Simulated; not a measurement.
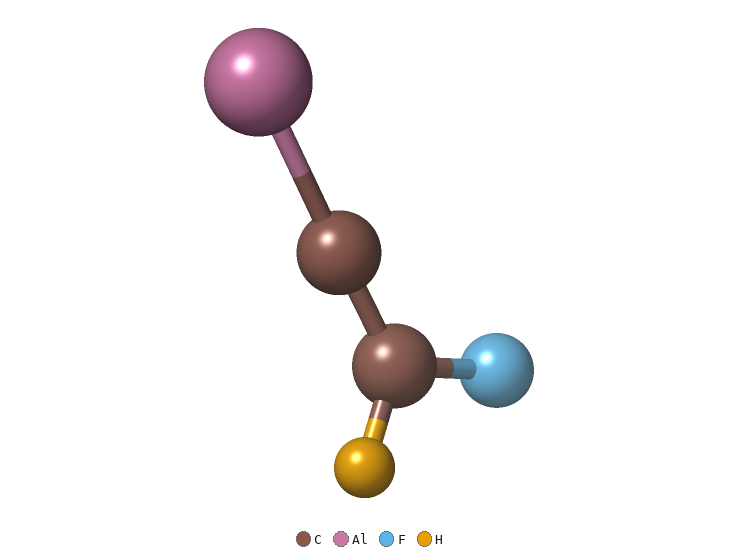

Charge 0, doublet. The geometry was computed by an optimisation with PBE0-D4/def2-TZVP. No frequency run is at hand to confirm it as a minimum. Level of theory: UKS PBE0-D4/def2-TZVPP.

What does the calculation give?

The species is C₂HAlF.
- HOMO energy (Kohn–Sham orbital): −6.34 eV
- ⟨S²⟩ of the determinant: 0.760

The PBE0-D4/def2-TZVPP run behind this (5 atoms in its input) took 6 s (wall time) on 2 threads of Arm Neoverse V1. The host was shared, and the program was a development build.
